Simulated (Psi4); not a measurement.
# Single-point calculation of HfH2Cl2O2 (part 1 of 2)

HfH2Cl2O2, computed with PBE/def2-SVP, UKS, dispersion D3(BJ), core potentials def2 (Psi4 1.11).

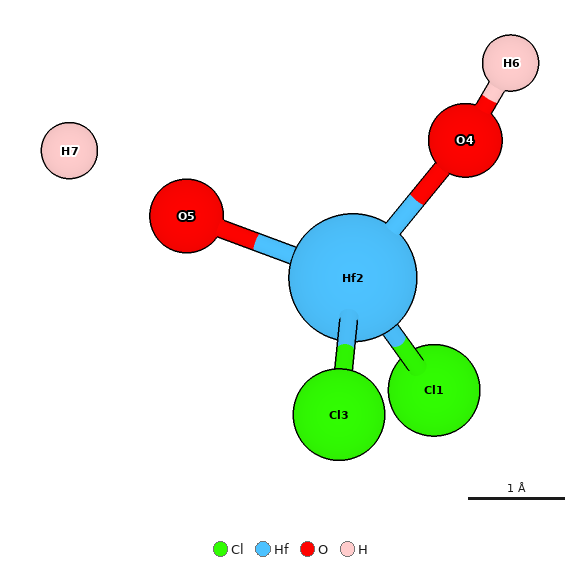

Figure 1. The input geometry (ball-and-stick view, seen at a tilt; atoms are numbered from 1 in the order of the input). Sticks mark near contacts.

Input (input.inp):
```
memory 1600 mb

molecule m {
  Cl    -1.401485    -2.476730    -0.360899
  Hf     0.153575    -0.705510    -0.387409
  Cl     2.347585    -1.548630    -0.564949
  O     -0.202345     0.403030    -1.884599
  O     -0.000525     0.272360     1.230251
  H     -0.402325     1.067220    -2.536119
  H     -0.165190     1.177700     2.321450
  symmetry c1
}

set globals {
  basis     def2-SVP
  reference uks
  guess_mix true
}

set reference uhf
set stability_analysis follow
set max_attempts 5
energy('scf')
set reference uks
set stability_analysis none
set guess read
set guess_mix false

energy('pbe-d3bj')
print_variables()
```

Command:
```bash
psi4 -n 1 input.inp input.out
```

Output:
```
Psi4 1.11 release

   => Loading Basis Set <=

    Name: DEF2-SVP
    Role: ORBITAL
    Keyword: BASIS

    !!!  WARNING: ECP capability is in beta. Please check occupations closely.  !!!

         ---------------------------------------------------------
                                   SCF
                              UHF Reference
                        1 Threads,   1525 MiB Core
         ---------------------------------------------------------

  ==> Geometry <==

    Molecular point group: c1
    Full point group: C1

    Geometry (in Angstrom), charge = 0, multiplicity = 1:

       Center              X                  Y                   Z               Mass
    ------------   -----------------  -----------------  -----------------  -----------------
         CL          -1.601923661599    -1.579723215574     0.036337428973    34.968852682000
         HF          -0.046863661599     0.191496784426     0.009827428973   179.946557000000
         CL           2.147146338401    -0.651623215574    -0.167712571027    34.968852682000
         O           -0.402783661599     1.300036784426    -1.487362571027    15.994914619570
         O           -0.200963661599     1.169366784426     1.627487428973    15.994914619570
         H           -0.602763661599     1.964226784426    -2.138882571027     1.007825032230
         H           -0.365628661599     2.074706784426     2.718686428973     1.007825032230

  Running in c1 symmetry.

  Rotational constants: A =      0.06736  B =      0.04796  C =      0.03996 [cm^-1]
  Rotational constants: A =   2019.51747  B =   1437.78840  C =   1198.05579 [MHz]
  Nuclear repulsion =  300.265023288777684

  Charge       = 0
  Multiplicity = 1
  Electrons    = 64
  Nalpha       = 32
  Nbeta        = 32

  ==> Algorithm <==

  SCF Algorithm Type is DF.
  DIIS enabled.
  MOM disabled.
  Fractional occupation disabled.
  Guess Type is SAD.
  Energy threshold   = 1.00e-06
  Density threshold  = 1.00e-06
  Integral threshold = 1.00e-12

  ==> Primary Basis <==

  Basis Set: DEF2-SVP
    Blend: DEF2-SVP
    Number of shells: 46
    Number of basis functions: 106
    Number of Cartesian functions: 115
    Spherical Harmonics?: true
    Max angular momentum: 3

  Core potential: DEF2-SVP
    Number of shells: 4
    Number of ECP primitives: 10
    Number of ECP core electrons: 60
    Max angular momentum: 3

   => Loading Basis Set <=

    Name: (DEF2-SVP AUX)
    Role: JKFIT
    Keyword: DF_BASIS_SCF

  ==> Integral Setup <==

  DFHelper Memory: AOs need 0.059 GiB; user supplied 1.118 GiB.
  SCF_SUBTYPE=INCORE selected. In-core MEM_DF algorithm will be used.
  Using in-core AOs.

  ==> MemDFJK: Density-Fitted J/K Matrices <==

    J tasked:                   Yes
    K tasked:                   Yes
    wK tasked:                   No
    Memory [MiB]:              1144
    Algorithm:                 Core
    Schwarz Cutoff:           1E-12
    Mask sparsity (%):       7.3158
    Fitting Condition:        1E-10

   => Auxiliary Basis Set <=

  Basis Set: (DEF2-SVP AUX)
    Blend: DEF2-UNIVERSAL-JKFIT
    Number of shells: 183
    Number of basis functions: 673
    Number of Cartesian functions: 877
    Spherical Harmonics?: true
    Max angular momentum: 6

  Minimum eigenvalue in the overlap matrix is 9.0901417850E-03.
  Reciprocal condition number of the overlap matrix is 2.2300530266E-03.
    Using symmetric orthogonalization.

  ==> Pre-Iterations <==

  SCF Guess: Superposition of Atomic Densities via on-the-fly atomic UHF (no occupation information).

   -------------------------
    Irrep   Nso     Nmo
   -------------------------
     A        106     106
   -------------------------
    Total     106     106
   -------------------------

  ==> Iterations <==

                           Total Energy        Delta E     RMS |[F,P]|

   @DF-UHF iter SAD: -1115.62668160340081   -1.11563e+03   0.00000e+00
  Mixing beta HOMO/LUMO orbitals (32,33)
   @DF-UHF iter   1: -1116.89529774000243   -1.26862e+00   7.12610e-03 ADIIS/DIIS
   @DF-UHF iter   2: -1116.60334109411656    2.91957e-01   8.84098e-03 ADIIS/DIIS
   @DF-UHF iter   3: -1116.80592616534841   -2.02585e-01   8.61183e-03 ADIIS/DIIS
   @DF-UHF iter   4: -1117.12672110637277   -3.20795e-01   9.76122e-04 ADIIS/DIIS
   @DF-UHF iter   5: -1117.14516859091486   -1.84475e-02   5.36405e-04 ADIIS/DIIS
   @DF-UHF iter   6: -1117.15198323520008   -6.81464e-03   3.82210e-04 ADIIS/DIIS
   @DF-UHF iter   7: -1117.15614210414856   -4.15887e-03   2.43969e-04 ADIIS/DIIS
   @DF-UHF iter   8: -1117.15862744747415   -2.48534e-03   1.21276e-04 ADIIS/DIIS
   @DF-UHF iter   9: -1117.15923723115975   -6.09784e-04   4.79162e-05 DIIS
   @DF-UHF iter  10: -1117.15933167505841   -9.44439e-05   1.76937e-05 DIIS
   @DF-UHF iter  11: -1117.15934093581700   -9.26076e-06   6.62101e-06 DIIS
   @DF-UHF iter  12: -1117.15934216241249   -1.22660e-06   3.29430e-06 DIIS
   @DF-UHF iter  13: -1117.15934251549629   -3.53084e-07   2.95929e-06 DIIS
   @DF-UHF iter  14: -1117.15934286124843   -3.45752e-07   2.85348e-06 DIIS
   @DF-UHF iter  15: -1117.15934343913705   -5.77889e-07   2.75537e-06 DIIS
   @DF-UHF iter  16: -1117.15934486811307   -1.42898e-06   2.52209e-06 DIIS
   @DF-UHF iter  17: -1117.15934832347125   -3.45536e-06   1.91312e-06 DIIS
   @DF-UHF iter  18: -1117.15935065928488   -2.33581e-06   1.19623e-06 DIIS
   @DF-UHF iter  19: -1117.15935143784964   -7.78565e-07   6.28269e-07 DIIS
  Energy and wave function converged.

    Wavefunction stable under totally symmetric rotations.
    Lowest totally symmetric eigenvalue: 0.008569
    Lowest UHF->UHF stability eigenvalues:
       A 0.008569

    Stability analysis over.

  ==> Post-Iterations <==

   @Spin Contamination Metric:   3.692293014E-07
   @S^2 Expected:                0.000000000E+00
   @S^2 Observed:                3.692293014E-07
   @S   Expected:                0.000000000E+00
   @S   Observed:                0.000000000E+00

    Orbital Energies [Eh]
    ---------------------

    Alpha Occupied:

       1A   -104.766527     2A   -104.766510     3A    -20.584109
       4A    -20.562974     5A    -10.530672     6A    -10.530665
       7A     -8.004667     8A     -8.004659     9A     -8.003121
      10A     -8.003107    11A     -8.003057    12A     -8.003050
      13A     -2.962959    14A     -1.661434    15A     -1.649530
      16A     -1.638649    17A     -1.285677    18A     -1.212698
      19A     -1.054533    20A     -1.046935    21A     -0.710436
      22A     -0.589417    23A     -0.542962    24A     -0.539704
      25A     -0.526475    26A     -0.512585    27A     -0.504460
      28A     -0.483835    29A     -0.466460    30A     -0.453593
      31A     -0.450015    32A     -0.442663

    Alpha Virtual:

      33A      0.036727    34A      0.089017    35A      0.110036
      36A      0.116365    37A      0.118114    38A      0.138478
      39A      0.148081    40A      0.165012    41A      0.169013
      42A      0.217290    43A      0.263815    44A      0.291749
      45A      0.306243    46A      0.321359    47A      0.327707
      48A      0.341345    49A      0.354187    50A      0.638983
      51A      0.705760    52A      0.739776    53A      0.750370
      54A      0.805694    55A      0.835980    56A      0.850508
      57A      0.875490    58A      0.882124    59A      0.908142
      60A      0.927122    61A      0.966699    62A      1.056102
      63A      1.068162    64A      1.072831    65A      1.077894
      66A      1.090510    67A      1.157443    68A      1.168362
      69A      1.172358    70A      1.196067    71A      1.204518
      72A      1.260091    73A      1.272216    74A      1.272771
      75A      1.295169    76A      1.317876    77A      1.330962
      78A      1.353029    79A      1.382009    80A      1.399276
      81A      1.431375    82A      1.436980    83A      1.460201
      84A      1.517578    85A      1.638606    86A      1.686559
      87A      1.740388    88A      1.744398    89A      1.777572
      90A      1.832419    91A      1.862240    92A      2.087156
      93A      2.293977    94A      2.653012    95A      2.978930
      96A      2.981505    97A      3.006904    98A      3.007388
      99A      3.145802   100A      3.164823   101A      3.374431
     102A      3.401693   103A      3.577268   104A      4.153477
     105A     72.055184   106A    707.033340

    Beta Occupied:

       1A   -104.766527     2A   -104.766510     3A    -20.584142
       4A    -20.562983     5A    -10.530672     6A    -10.530666
       7A     -8.004667     8A     -8.004659     9A     -8.003121
      10A     -8.003107    11A     -8.003057    12A     -8.003050
      13A     -2.962959    14A     -1.661439    15A     -1.649532
      16A     -1.638647    17A     -1.285696    18A     -1.212792
      19A     -1.054534    20A     -1.046935    21A     -0.710445
      22A     -0.589510    23A     -0.542980    24A     -0.539726
      25A     -0.526515    26A     -0.512625    27A     -0.504463
      28A     -0.483842    29A     -0.466461    30A     -0.453595
      31A     -0.450020    32A     -0.442665

    Beta Virtual:

      33A      0.036751    34A      0.089023    35A      0.110035
      36A      0.116363    37A      0.118115    38A      0.138478
      39A      0.148079    40A      0.165013    41A      0.169011
      42A      0.217282    43A      0.263814    44A      0.291749
      45A      0.306246    46A      0.321359    47A      0.327708
      48A      0.341345    49A      0.354178    50A      0.639050
      51A      0.705761    52A      0.739777    53A      0.750369
      54A      0.805695    55A      0.835980    56A      0.850508
      57A      0.875490    58A      0.882125    59A      0.908141
      60A      0.927121    61A      0.966694    62A      1.056102
      63A      1.068162    64A      1.072831    65A      1.077893
      66A      1.090510    67A      1.157441    68A      1.168360
      69A      1.172354    70A      1.196067    71A      1.204515
      72A      1.260097    73A      1.272216    74A      1.272768
      75A      1.295163    76A      1.317874    77A      1.330962
      78A      1.353026    79A      1.382008    80A      1.399281
      81A      1.431373    82A      1.436978    83A      1.460174
      84A      1.517546    85A      1.638618    86A      1.686556
      87A      1.740420    88A      1.744433    89A      1.777570
      90A      1.832421    91A      1.862243    92A      2.087156
      93A      2.293991    94A      2.653009    95A      2.978914
      96A      2.981492    97A      3.006883    98A      3.007365
      99A      3.145737   100A      3.164763   101A      3.374422
     102A      3.401683   103A      3.577209   104A      4.153470
     105A     72.055184   106A    707.033340

    Final Occupation by Irrep:
              A
    DOCC [    32 ]
    SOCC [     0 ]
    NA   [    32 ]
    NB   [    32 ]

  @DF-UHF Final Energy: -1117.15935143784964

   => Energetics <=

    Nuclear Repulsion Energy =            300.2650232887776838
    One-Electron Energy =               -2157.8519313510396387
    Two-Electron Energy =                 740.4275566244123183
    Total Energy =                      -1117.1593514378496366

  UHF NO Occupations:
  HONO-2 :   30  A 2.0000000
  HONO-1 :   31  A 2.0000000
  HONO-0 :   32  A 1.9999998
  LUNO+0 :   33  A 0.0000002
  LUNO+1 :   34  A 0.0000000
  LUNO+2 :   35  A 0.0000000
  LUNO+3 :   36  A 0.0000000

Computation Completed

Properties will be evaluated at   0.000000,   0.000000,   0.000000 [a0]

Properties computed using the SCF density matrix

 Multipole Moments:

 ------------------------------------------------------------------------------------
     Multipole            Electronic (a.u.)      Nuclear  (a.u.)        Total (a.u.)
 ------------------------------------------------------------------------------------

 L = 1.  Multiply by 2.5417464519 to convert [e a0] to [Debye]
 Dipole X            :         -5.9375959            5.4954193           -0.4421766
 Dipole Y            :         24.2619160          -22.3758045            1.8861115
 Dipole Z            :          1.2367701           -0.7835665            0.4532036
 Magnitude           :                                                    1.9895553

 ------------------------------------------------------------------------------------

	total time  =          4 seconds =       0.07 minutes

   => Loading Basis Set <=

    Name: DEF2-SVP
    Role: ORBITAL
    Keyword: BASIS

    !!!  WARNING: ECP capability is in beta. Please check occupations closely.  !!!

   => PBE-D3(BJ): Empirical Dispersion <=

        s6 =       1.000000
        s8 =       0.787500
        a1 =       0.428900
        a2 =       4.440700

         ---------------------------------------------------------
                                   SCF
                              UKS Reference
                        1 Threads,   1525 MiB Core
         ---------------------------------------------------------

  ==> Geometry <==

    Molecular point group: c1
    Full point group: C1

    Geometry (in Angstrom), charge = 0, multiplicity = 1:
```

Run time: the Psi4 run behind this (7 atoms in its input) took 12 s of wall time on one thread of Intel Xeon 6975P-C (Granite Rapids). The host was shared with other jobs, which can slow a run.
